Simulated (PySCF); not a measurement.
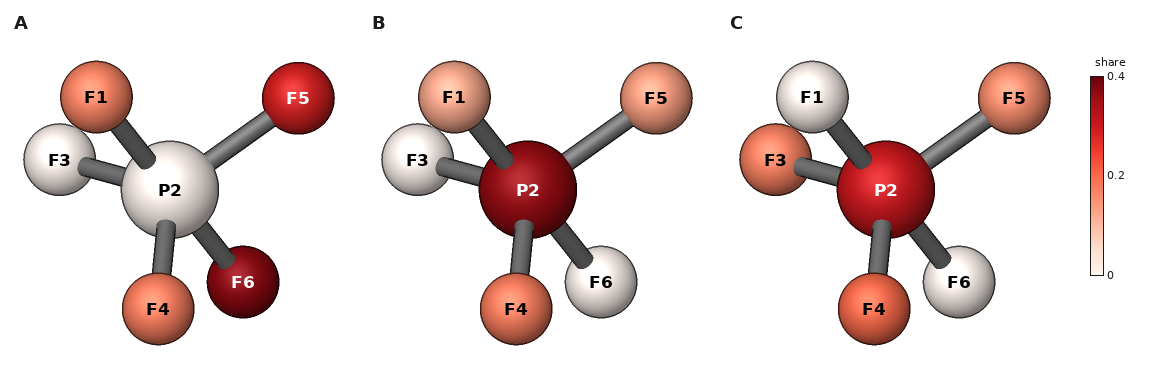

Each panel colours the atoms by their Löwdin share in one orbital (up to four of the largest shares; other atoms are shown as zero). Geometry: a frame of a GFN2-xTB molecular-dynamics simulation, not a minimum. Level of theory: PBE0/def2-SVPD (PySCF 2.14.0).

Question: The panels show the HOMO, LUMO, LUMO+1, in some order. Which is which?

Answer: A: HOMO, −12.35 eV; F6 0.37, F5 0.29, F4 0.17, F1 0.17
B: LUMO, −0.90 eV; P2 0.36, F4 0.17, F5 0.13, F1 0.12
C: LUMO+1, 1.07 eV; P2 0.30, F4 0.20, F3 0.17, F5 0.15

The TDDFT PBE0/def2-SVPD run behind this (6 atoms in its input) took 23 s on one thread (processor not recorded).
